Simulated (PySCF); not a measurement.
# Excited-state calculation of C5H8O

The run: excited-state calculation of C5H8O (4-methyl-2,3-dihydrofuran). Method and program: TDA PBE0/pcSseg-1, vertical, gas phase, core orbitals frozen in the response (PySCF 2.14.0).

The geometry comes from this level: GFN2-xTB. It belongs to a series of runs on one base structure; here: PBE0/pcSseg-1; 3 states, TDA; grid level 1; guess atom.

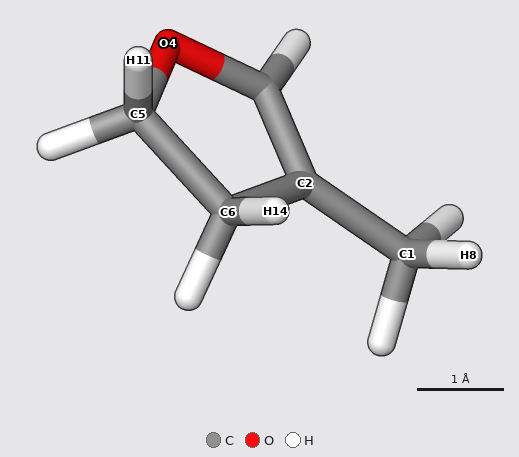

The structure as given in the input (stick view, seen at a tilt; atoms are numbered from 1 in the order of the input).

Results in brief

| quantity | value |
| --- | --- |
| outcome | converged |
| total energy | −270.192355 hartree |
| HOMO | −5.82 eV |
| LUMO | 1.05 eV |
| dipole moment | 1.44 D |
| mean polarisability | 54.77 a.u. |
| lowest singlet excitation | 6.08 eV |
| hardware | 1 CPU thread, shared host |
| wall time | 7.7 s |
| peak memory | 0.78 GiB |

Remarks

Settings chosen away from the usual ones: PBE0/pcSseg-1; 3 states, TDA; grid level 1; guess atom.

The input
```
{"job": {"kind": "uv", "xc": "PBE0", "basis": "pcSseg-1", "nstates": 3, "ntriplets": 2, "tda": true, "scf": {"guess": "atom"}, "grid": 1}, "charge": 0, "multiplicity": 1}
C      1.954900     0.232122    -0.036943
C      0.475979     0.231451     0.115543
C     -0.291148     1.061135     0.810184
O     -1.629839     0.797985     0.757623
C     -1.808825    -0.352313    -0.070731
C     -0.413566    -0.795971    -0.545805
H      2.229894     0.322315    -1.088078
H      2.375869    -0.701316     0.337889
H      2.393833     1.060567     0.512524
H     -0.021134     1.910776     1.410008
H     -2.311025    -1.120895     0.525014
H     -2.465098    -0.071326    -0.900256
H     -0.320016    -0.766890    -1.633322
H     -0.170503    -1.808111    -0.215816
```

The first line tells a small driver script what to run in PySCF; the rest is the geometry in Å.

Launched with:
```bash
OMP_NUM_THREADS=1 python <driver script> task.json out
```

The program's output
```
final grid: 50856 points
cycle   1  E = -269.9042134072  dE =  1.947e+00  |g| = 1.067e+00  |ddm| = 3.507e+00
cycle   2  E = -269.8315409998  dE =  7.267e-02  |g| = 1.180e+00  |ddm| = 2.145e+00
cycle   3  E = -270.1849332617  dE = -3.534e-01  |g| = 1.742e-01  |ddm| = 1.388e+00
cycle   4  E = -270.1905032475  dE = -5.570e-03  |g| = 8.902e-02  |ddm| = 2.254e-01
cycle   5  E = -270.1922617626  dE = -1.759e-03  |g| = 2.207e-02  |ddm| = 8.986e-02
cycle   6  E = -270.1923446991  dE = -8.294e-05  |g| = 7.680e-03  |ddm| = 1.995e-02
cycle   7  E = -270.1923551957  dE = -1.050e-05  |g| = 1.052e-03  |ddm| = 5.673e-03
cycle   8  E = -270.1923554180  dE = -2.223e-07  |g| = 3.584e-04  |ddm| = 1.006e-03
cycle   9  E = -270.1923554483  dE = -3.032e-08  |g| = 3.639e-05  |ddm| = 3.297e-04
cycle  10  E = -270.1923554486  dE = -2.995e-10  |g| = 1.138e-05  |ddm| = 5.052e-05
converged SCF energy = -270.1923554486

Static polarisability (au): isotropic 54.767, principal 39.924 57.620 66.758

Singlet excitations
state   eV       nm        f      main configurations
  1   6.0754    204.1   0.00042   H->L+1 0.99
  2   6.4425    192.4   0.25750   H->L 0.84, H->L+4 0.11
  3   6.6867    185.4   0.00314   H->L+2 0.97

Triplet excitations (Tamm-Dancoff, eV): 4.0141 5.9589
```

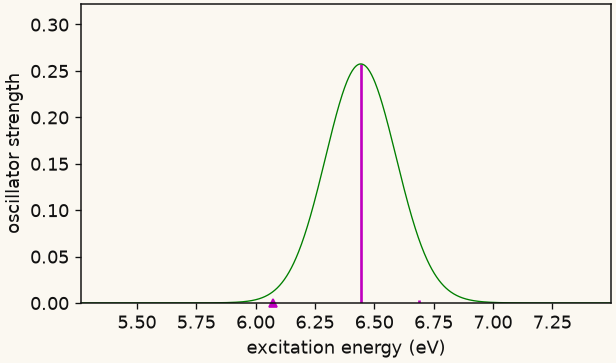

Computed excitations as sticks (degenerate states added up, dark ones marked on the axis), with a Gaussian envelope of 0.35 eV full width at half maximum, scaled to the tallest. Of the 3 states the lowest lies at 6.08 eV (f = 0.000); the strongest line is at 6.44 eV, or 192 nm (f = 0.258).

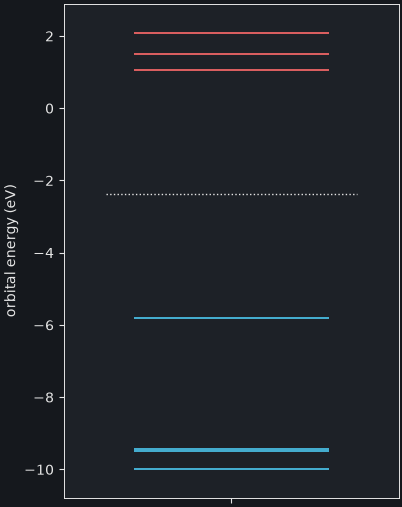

Orbital energies near the frontier; the dotted line parts filled from empty levels, and levels within 0.02 eV of each other stand side by side. Highest filled −5.82 eV, lowest empty 1.05 eV, 6.87 eV apart.

Hardware used: one thread of Arm Neoverse V1. The machine was shared with other jobs.
